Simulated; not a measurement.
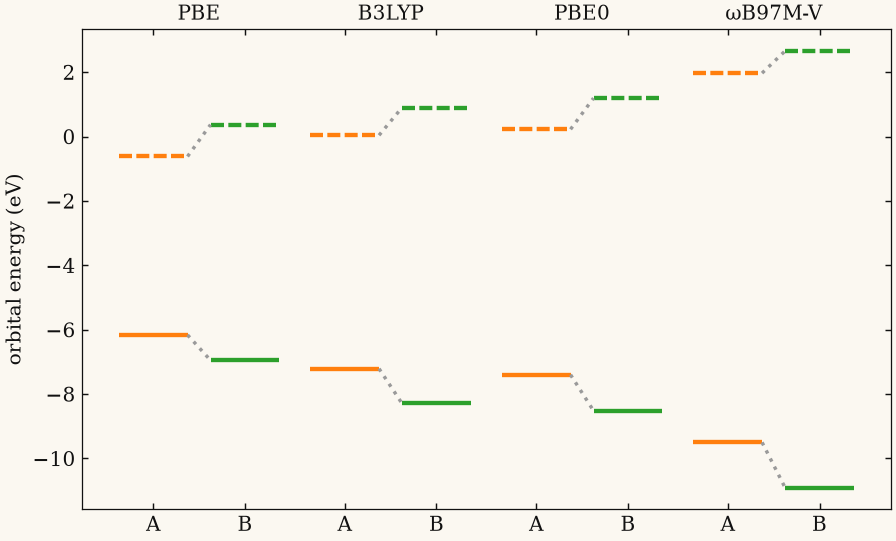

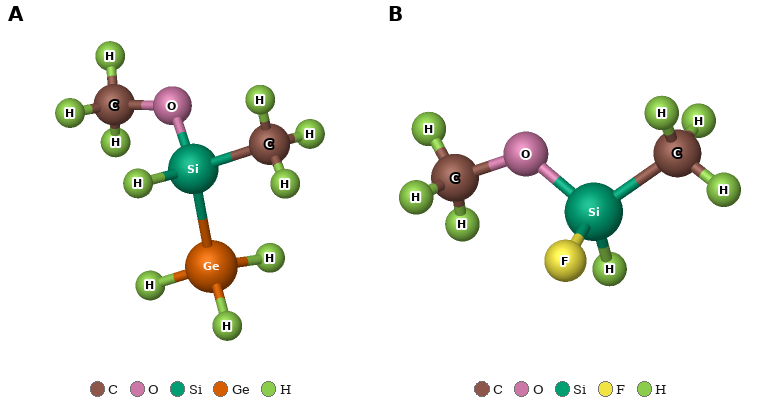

One change: A, C₂H₁₀GeOSi (SMILES CO[Si@H](C)[GeH3]), becomes B, C₂H₇FOSi (SMILES CO[Si@@H](C)F). GeH₃ on Si is replaced by F. HOMO (solid) and LUMO (dashed) computed in def2-TZVPP at PBE0-D4/def2-TZVP geometries, both minima by their frequencies, gas phase. Empty levels above zero depend strongly on the basis.

### What does the change do to HOMO and LUMO?

PBE: the HOMO falls by 0.79 eV, the LUMO rises by 0.99 eV, and the separation goes from 5.54 to 7.32 eV. B3LYP: the HOMO falls by 1.08 eV, the LUMO rises by 0.86 eV, and the separation goes from 7.25 to 9.19 eV. PBE0: the HOMO falls by 1.12 eV, the LUMO rises by 0.97 eV, and the separation goes from 7.62 to 9.71 eV. ωB97M-V: the HOMO falls by 1.41 eV, the LUMO rises by 0.69 eV, and the separation goes from 11.47 to 13.56 eV.

### Do the functionals agree on the effect?

They agree on the direction for both levels; the HOMO shift lies between −1.41 and −0.79 eV and the LUMO shift between 0.69 and 0.99 eV, while the separations themselves differ by up to 6.2 eV between functionals.

Known limits of this run: one conformer of each flexible molecule.
